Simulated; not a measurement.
The system is Cu wire along [100], 24 atoms a period.

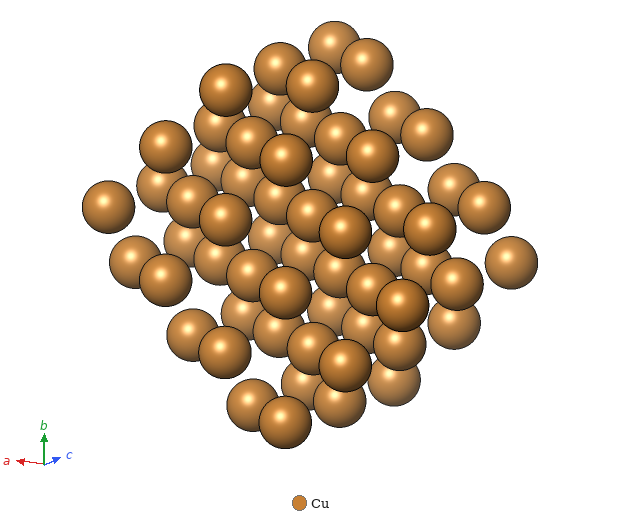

The structure (copper orange). 1×1×2 cells are drawn. Some periodic images of atoms are drawn too.

The cell holds 24 atoms: 24 Cu. Cell: a = 15.875 Å, b = 15.875 Å, c = 3.233 Å, α = 90.0°, β = 90.0°, γ = 90.0°. Vacuum lies along a and b. The structure's axis is c.

```
Cu
1.0
    15.87500    0.00000    0.00000
     0.00000   15.87500    0.00000
     0.00000    0.00000    3.23309
Cu
24
Direct
  0.20751 0.44095 0.00000
  0.32147 0.32147 0.00000
  0.32115 0.56095 0.00000
  0.44095 0.20751 0.00000
  0.44039 0.44039 0.00000
  0.43905 0.67885 0.00000
  0.56095 0.32115 0.00000
  0.55961 0.55961 0.00000
  0.55905 0.79249 0.00000
  0.67885 0.43905 0.00000
  0.67853 0.67853 0.00000
  0.79249 0.55905 0.00000
  0.20751 0.55905 0.50000
  0.32115 0.43905 0.50000
  0.32147 0.67853 0.50000
  0.43905 0.32115 0.50000
  0.44039 0.55961 0.50000
  0.44095 0.79249 0.50000
  0.55905 0.20751 0.50000
  0.55961 0.44039 0.50000
  0.56095 0.67885 0.50000
  0.67853 0.32147 0.50000
  0.67885 0.56095 0.50000
  0.79249 0.44095 0.50000
```

Computed with an electronic-structure code: DFT PBE, plane waves, PAW; bands of a perfect wire; PAW set soft_1. Run with cutoff 420 eV, 1×1×25 k-mesh, Fermi-Dirac occupations, smearing width 0.05 eV, PAW set soft 1.

Q: Give the electronic bands at this level of theory.

An even count of 456 valence electrons could fill 228 bands, but bands overlap in energy here, so the system is a metal. Of the bands kept, 4 cross the Fermi level on this path.

Electronic bands along the path, in eV, zero at the Fermi level; # counts the bands kept:

```tsv
point	#64	#65	#66	#67	#68	#69	#70	#71
Γ	-1.32	-1.25	-1.25	-0.91	-0.75	0.11	0.12	0.30
Z	-0.42	-0.42	-0.28	-0.28	0.25	0.25	0.58	0.58
```

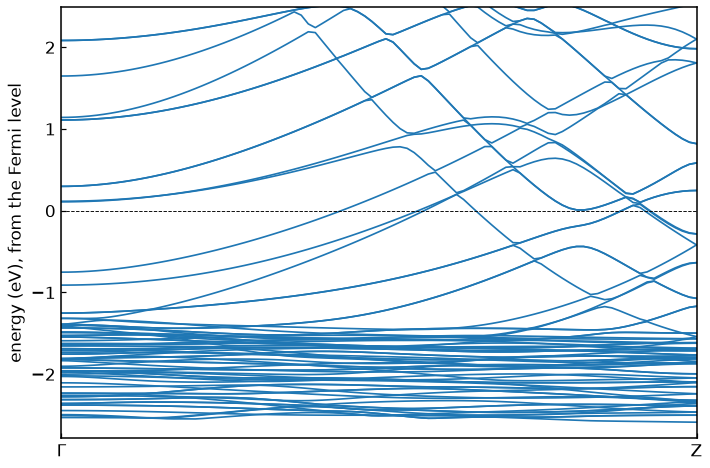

Electronic bands along the path.

The run (SCF, bands and DOS, PBE, Cu, 24 atoms, k-mesh 1×1×25, cutoff 420 eV) took 3.3 min on 4 threads of Intel Xeon 6975P-C (Granite Rapids), shared host.

[Logs are printed without paths, hosts, clocks, repeated set-up lines and the standing remarks that a program may print on its own settings, such as how far it seeks lower states.]

[Hosts, paths, dates, database ids (printed as entryN), source tags and the programs' standing remarks are cut or masked in the printed files.]
